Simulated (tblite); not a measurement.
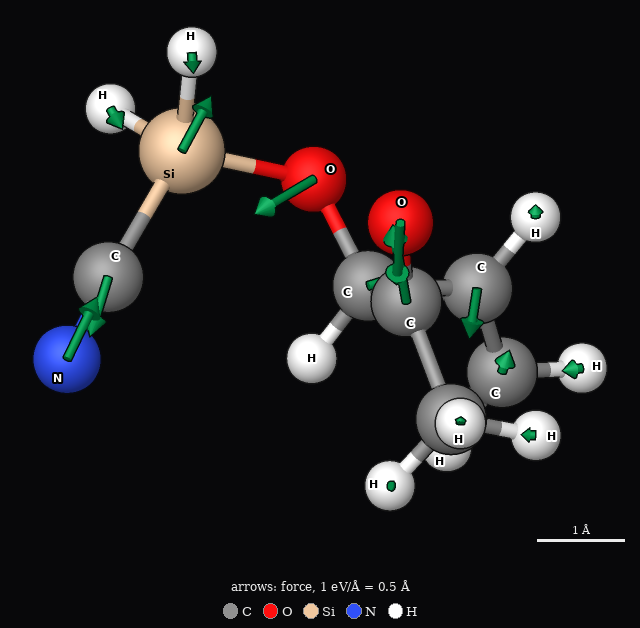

Starting geometry of C₆H₉NO₂Si with the computed forces as green arrows. A ball-and-stick model, seen from a free direction.

Method: GFN2-xTB geometry optimisation, gas phase (tblite). 

> What follows when this structure is relaxed?

It isn't relaxed: the largest force vector, on a C atom, is 2.45 eV/Å. The final displacements have little in common with the starting forces (cosine between the two patterns 0.14). The largest move after the best rigid fit is that of the N atom, 1.46 Å. By element the largest moves are N 1.46 Å, O 1.06 Å, H 0.94 Å, C 0.86 Å, Si 0.18 Å. Some distances before and after: O–Si 3.329 → 2.547 Å, O–Si 1.680 → 1.629 Å, C–O 1.420 → 1.382 Å, C–O 1.236 → 1.203 Å. Among the angles between lasting bonds that change: C–O–Si 118.8° → 131.0°, O–Si–H 106.1° → 95.4°, O–Si–H 108.4° → 117.6°. Among other motions, groups turn about C–O by about 80°, O–Si by about 55°, C–C by about 25°. Over 158 geometry steps the energy falls by 0.570 eV. Cost: 2.4 s on 1 thread of Arm Neoverse N1 (shared host).
